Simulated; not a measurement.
AlH5OSi···H2O

```xyz
11

Al   -0.0901   -0.2206    0.0369
O    -0.4875   -0.1981    1.7492
Si   -1.4333   -0.6289    3.0326
H    -2.5106   -1.5821    2.6201
H    -0.6032   -1.2783    4.0927
H    -2.0719    0.5928    3.6155
H     1.4380   -0.3949   -0.3231
H    -1.2935   -0.2430   -0.9876
O     0.2182    2.5574    1.0125
H     1.1623    2.6565    1.1868
H    -0.0874    1.9758    1.7468
```

Not at a stationary point (largest force 1.1 eV/Å).

Level of theory: RKS PBE0-D4/def2-SVP.

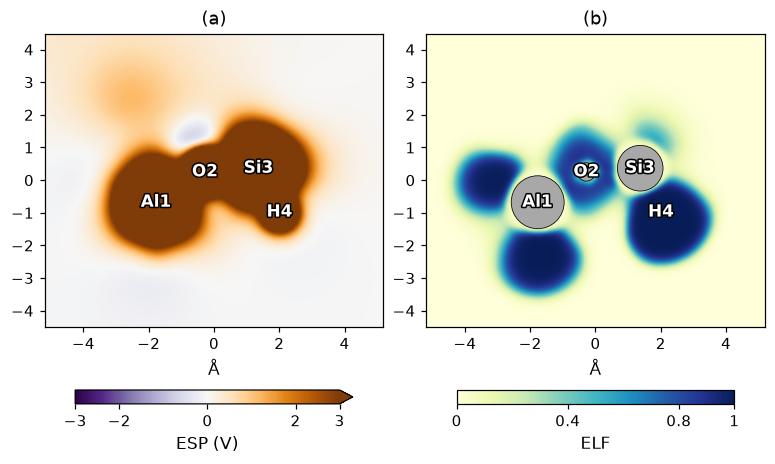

Figure 1. (a) electrostatic potential; (b) ELF on the plane of atoms Al1, O2 and Si3. Grey discs cover the atomic cores in the ELF map.

Q: Read the bonding off the picture.

A: The section cuts through Al, O, Si and H sites. Si–O (1.65 Å): the ELF peaks at about 0.85 between the atoms: a polar covalent bond. Al–O (1.76 Å): the ELF peaks at about 0.85 in the valence shell of O, 0.6 Å from its nucleus, and is about 0.40 at the midpoint. Si–H (1.50 Å): the ELF climbs to about 1 towards the hydrogen, as it does in any bond to H. The ELF also peaks beside O2, away from the bonds: lone-pair regions. Outside the dense part of the complex the potential is most negative (−0.6 V) near O2.

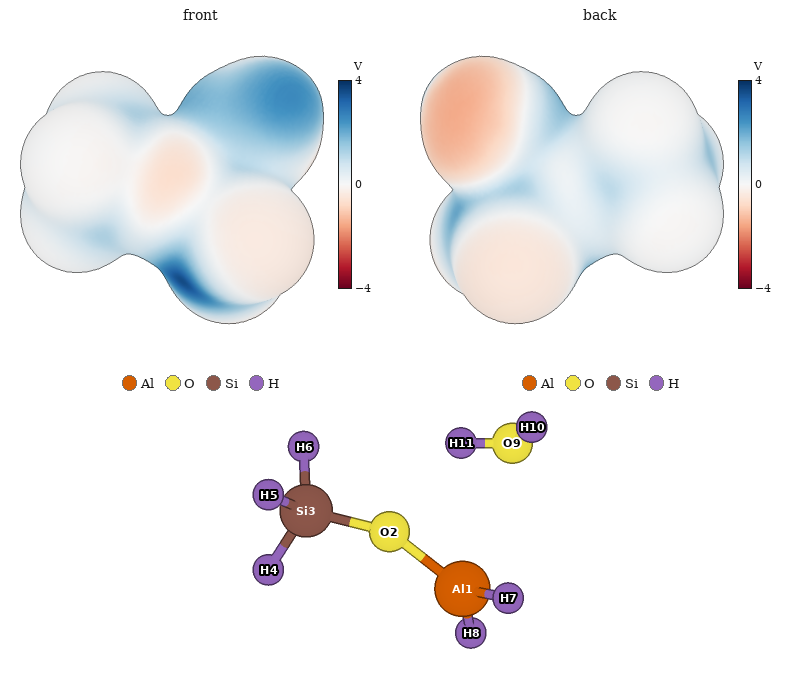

Figure 2. The electrostatic potential painted on the density surface at 0.002 e/bohr³, seen from the front and from behind; the colour scale runs from red (negative) to blue (positive). The bare structure is drawn below in the same view.

Q: Where is the surface potential most negative and most positive?

A: The most negative region (about −1.4 V) lies over O9, the most positive (about +3.2 V) over Al1. O9 is a likely acceptor of a hydrogen bond.

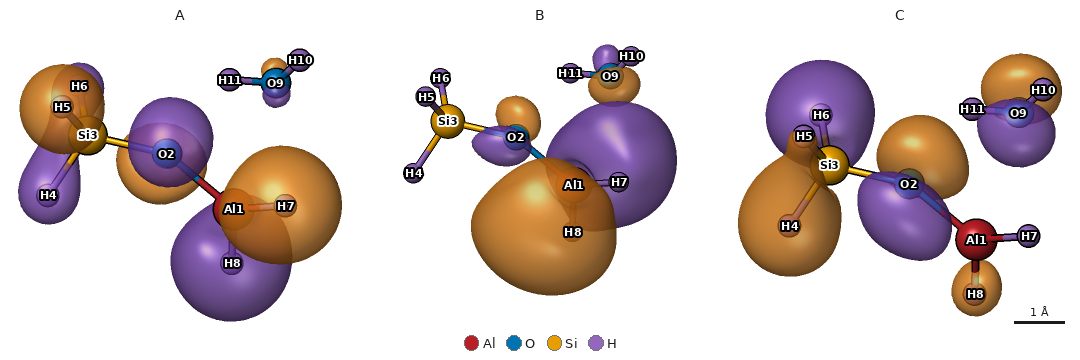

Figure 3. Three frontier orbitals at ±0.08 Å⁻³ᐟ² (orange and purple are the two phases), in no order.

Q: Which picture is the HOMO−1, the HOMO and the LUMO?

A: C is the HOMO−1 (−8.68 eV). It lies mainly on O2 (about 30 %), Si3 (about 20 %), H6 (about 15 %), O9 (about 15 %) and H4 (about 10 %). A is the HOMO (−8.17 eV). By Hirshfeld shares it lies mainly on O2 (about 25 %), H8 (about 20 %), Al1 (about 20 %), H7 (about 20 %) and Si3 (about 5 %). B is the LUMO (−0.76 eV). It lies mainly on Al1 (about 75 %).

Q: What is the HOMO–LUMO gap?

A: 7.41 eV between the orbital energies.

The PBE0-D4/def2-SVP relaxation behind this (11 atoms in its input) took 17 s of wall time on 2 threads of Intel Xeon 6975P-C (Granite Rapids), with a peak memory of 0.22 GiB. The command was `dft run input.yaml --threads 2 --pin off --max-ram 3072MiB --backend cpu --events-out ev --progress --plain --runs-dir out`. The host was shared, and the program was a development build.
